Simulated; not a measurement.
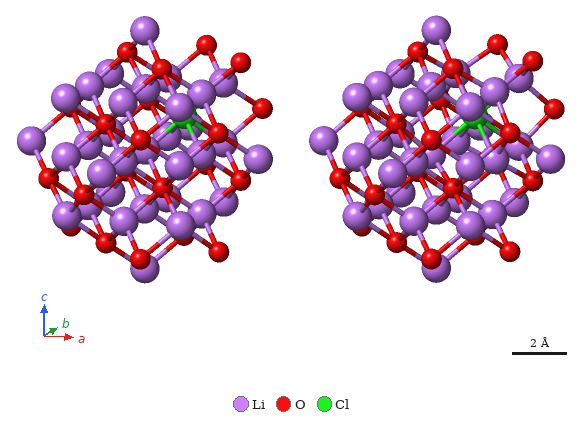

Two geometries of a defect cell of composition Li₆₄O₃₁Cl, drawn at one scale. One is the start of a relaxation, the other its converged end. A ball-and-stick model of the atoms within 5.0 Å of the atom that moves most (axes of the cell of the calculation (origin shifted)), seen slightly off an axis.

These are results of DFT, PBEsol, PAW, plane waves, not measurements. Set-up: plane-wave cutoff 420 eV; k-point mesh 1 × 1 × 1; mesh shifted by (0.25, 0.25, 0.25); collinear spin; atoms relaxed in a fixed cell; force threshold 0.03 eV/Å; at most 80 steps.

Which geometry has the lower energy?

Answer. The right one is the relaxed one. The atoms of the start lie slightly off their symmetric places, so part of the fall in energy undoes that. The largest moves, 0.26 Å, are those of Li atoms. By element the largest moves are Li 0.26 Å, O 0.07 Å, Cl 0.01 Å. The cell stays as it was. Some distances before and after: Li–Li 2.266 → 2.608 Å, Li–Li 2.243 → 2.553 Å, Li–Li 2.309 → 2.608 Å, Li–Li 2.263 → 2.549 Å. Among the angles between lasting bonds that change: O–Li–Cl 111.5° → 102.1°, O–Li–O 107.4° → 116.7°, O–Li–Cl 111.7° → 103.7°. Over 5 geometry steps the energy falls by 2.538 eV per cell of the calculation. The largest force component goes from 1.7 to 0.016 eV/Å.

Time and hardware: the PBEsol relaxation behind this (96 atoms in its input) took 6.6 s of wall time on one NVIDIA GB200 GPU, with 8 threads of Arm Neoverse V2. Launch command: `dft run in.yaml --threads 8 --pin off --max-ram 118750MiB --runs-dir r --events-out ev --progress --plain --backend cuda --devices 0, --max-vram 170GiB`. The host was shared, so the time is rough. The program was a development build.
